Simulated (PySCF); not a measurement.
**Nido-B6H10 (CN for H, site a on B) (CH9B6N): what the electrons do**

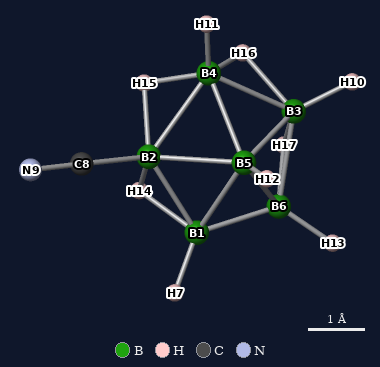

The molecule, with its atoms numbered as below. No frequency check shows the geometry to be a minimum.

Cartesian coordinates (Å):

```
B1      -0.4167   -1.4668    0.2344
B2       0.5978   -0.0262    0.3112
B3      -2.1163    0.7223    0.0018
B4      -0.4511    1.4767    0.1829
B5      -0.7289    0.0518   -0.8270
B6      -1.9546   -1.0350    0.0649
H7       0.1134   -2.4751   -0.0580
C8       2.0932   -0.0072    0.0395
N9       3.2262   -0.0031   -0.1596
H10     -3.0343    1.3108   -0.4326
H11     -0.1124    2.5080   -0.2671
H12     -0.5915    0.0378   -1.9925
H13     -2.8458   -1.6576   -0.3847
H14      0.2633   -0.8868    1.2388
H15      0.3521    1.1270    1.1106
H16     -1.4930    1.6227    0.8973
H17     -2.4452   -0.1364    0.9273
```

## 1. Bonding charge

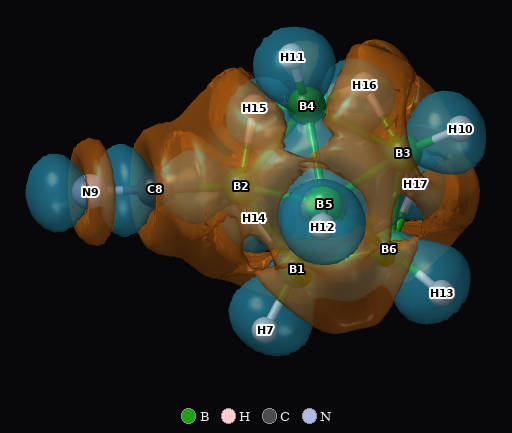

Deformation density (molecule less spherical, spin-averaged free atoms at the same positions), surfaces at ±0.04 e/Å³; light blue: gain, orange: loss.

Level of theory: B3LYP/def2-SVP (PySCF), at a geometry from GFN2-xTB.

Question: Describe the bonding that the map shows.

Answer: The five largest and four smallest: C8–N9: +0.89 e/Å³ at the bond critical point (bond length 1.15 Å, Mayer order 3.0). B3–H10: +0.45 e/Å³ at the bond critical point (bond length 1.17 Å, Mayer order 0.9). B4–H11: +0.44 e/Å³ at the bond critical point (bond length 1.18 Å, Mayer order 0.9). B1–B6: +0.43 e/Å³ at the bond critical point (bond length 1.61 Å, Mayer order 1.3). B1–H7: +0.43 e/Å³ at the bond critical point (bond length 1.18 Å, Mayer order 1.0). B2–H15: +0.05 e/Å³ at the bond critical point (bond length 1.43 Å, Mayer order 0.4); up to 0.6 Å beside the axis the gain reaches +0.25 e/Å³. B3–H16: +0.04 e/Å³ at the bond critical point (bond length 1.42 Å, Mayer order 0.4); up to 0.6 Å beside the axis the gain reaches +0.25 e/Å³. B6–H17: +0.03 e/Å³ at the bond critical point (bond length 1.34 Å, Mayer order 0.3); up to 0.6 Å beside the axis the gain reaches +0.28 e/Å³. B1–H14: +0.03 e/Å³ at the bond critical point (bond length 1.34 Å, Mayer order 0.4); up to 0.6 Å beside the axis the gain reaches +0.28 e/Å³. In all, 3.7 electrons gather in the regions of gain relative to the promolecule. A small or negative value marks a very polar bond, one between electron-rich atoms, whose free-atom densities already overlap strongly, a long bond to a heavier atom, or a closed-shell contact such as a hydrogen bond.

Question: Where do the Hirshfeld charges lie?

Answer: The highest Hirshfeld charge is on B2 (+0.11 e), the lowest on N9 (−0.19 e).

## 2. Bond critical points

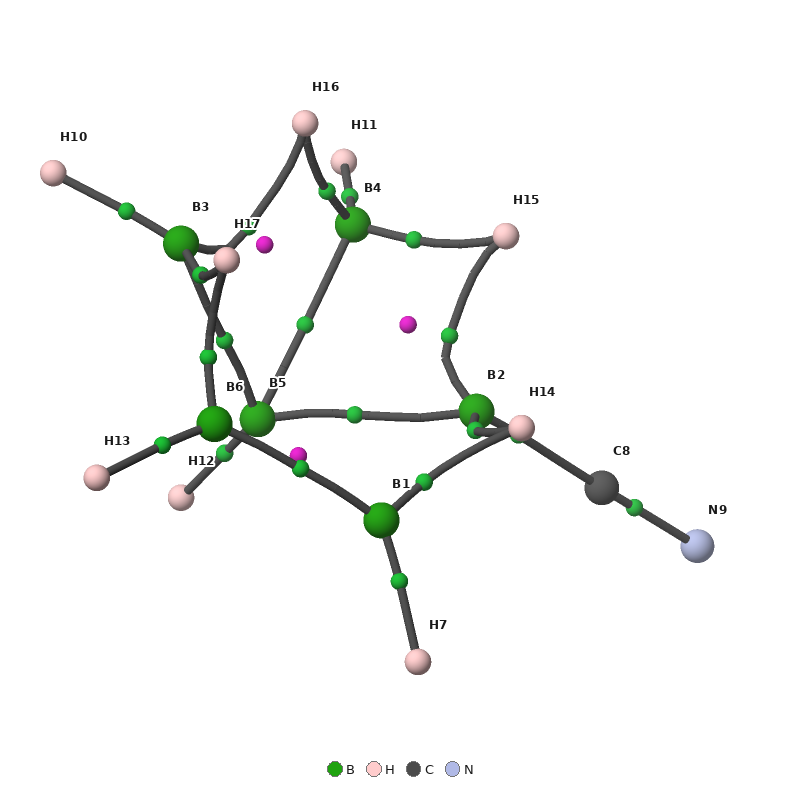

Molecular graph of the electron density (QTAIM): bond paths, bond critical points (green), ring points (magenta, if any); weak paths are dashed.

Question: How many critical points of each kind are there, and does the count close?

Answer: 17 nuclei, 19 bond, 3 ring and 0 cage critical points: 17 − 19 + 3 − 0 = 1, as the Poincaré–Hopf relation requires.

Question: Give the properties at the bond critical points.

Answer:
```csv
bond,length (Å),ρ (a.u.),∇²ρ (a.u.),ε,H (a.u.)
C8–N9,1.150,0.476,+0.42,0.01,−0.888
B3–H10,1.174,0.182,−0.16,0.03,−0.192
B2–C8,1.520,0.180,+0.09,0.04,−0.181
B4–H11,1.175,0.180,−0.13,0.09,−0.188
B1–H7,1.176,0.178,−0.12,0.15,−0.185
B6–H13,1.176,0.177,−0.12,0.15,−0.184
B5–H12,1.174,0.176,−0.07,0.00,−0.180
B1–B6,1.606,0.169,−0.37,0.34,−0.123
B2–H14,1.309,0.134,−0.05,1.47,−0.127
B3–H17,1.305,0.132,−0.02,1.62,−0.124
B4–H16,1.272,0.130,+0.14,0.78,−0.117
B4–H15,1.276,0.128,+0.15,0.80,−0.113
B3–B5,1.750,0.125,−0.14,2.25,−0.073
B2–B5,1.750,0.123,−0.14,2.37,−0.074
B4–B5,1.768,0.121,−0.12,2.57,−0.065
B6–H17,1.339,0.115,+0.07,2.26,−0.100
B1–H14,1.344,0.113,+0.04,2.97,−0.099
B2–H15,1.425,0.109,−0.10,3.09,−0.083
B3–H16,1.415,0.107,−0.09,3.44,−0.078
```

Question: What kind of interaction is B1–H7?

Answer: Shared-shell (covalent): ρ = 0.178, ∇²ρ = −0.12, H = −0.185 a.u.

## 3. Local ionisation energy

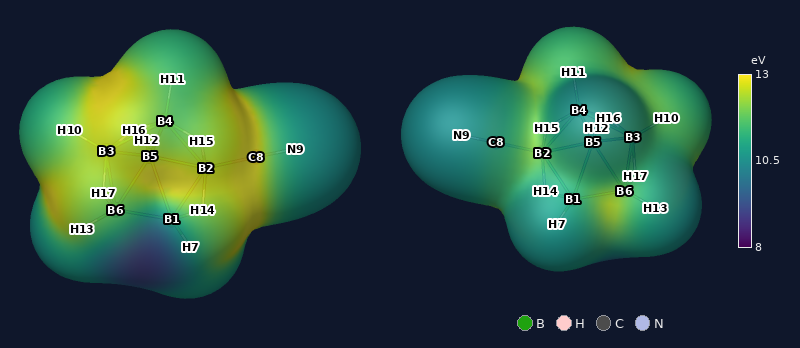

Average local ionisation energy on the surface of electron density 0.001 a.u. (back view left, front view right).

Question: Locate the minima of the map.

Answer: The lowest value is 8.8 eV, off the B1–B6 bond (2.2 to 2.3 Å from its atoms). Further minima include 10.4 eV, 1.4 Å from H12; 10.4 eV, 1.4 Å from H13; 10.4 eV, 1.8 Å from N9. For comparison, the highest occupied orbital lies at −7.7 eV.

## 4. Localised orbitals

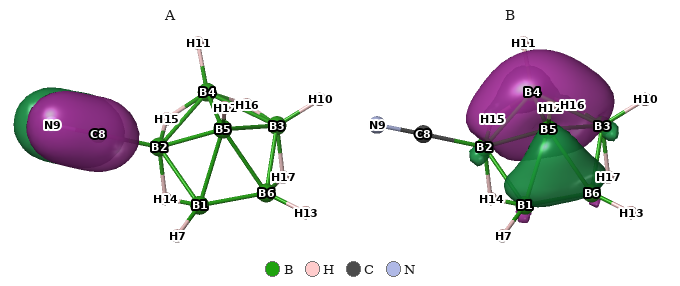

Pipek–Mezey orbitals, occupied; each surface holds about 85 % of the orbital's density. Energies are diagonal elements of the Fock matrix.

Level of theory: CAM-B3LYP/6-31+G* (PySCF), at a geometry from GFN2-xTB.

Question: Identify each orbital.

Answer: By panel:
- A: π bond N9–C8 (N9 52 %, C8 46 %; −11.6 eV)
- B: multicentre orbital mainly over B4, B5, B3 and B2 (B4 38 %, B5 35 %, B3 10 %; −14.4 eV)

Cost: of two timed runs behind this (inputs of 17 atoms), the shorter needed 33 s of wall time and the longer 44 s, on one thread of AMD EPYC (Zen 3). The hosts were shared, so the times are rough.
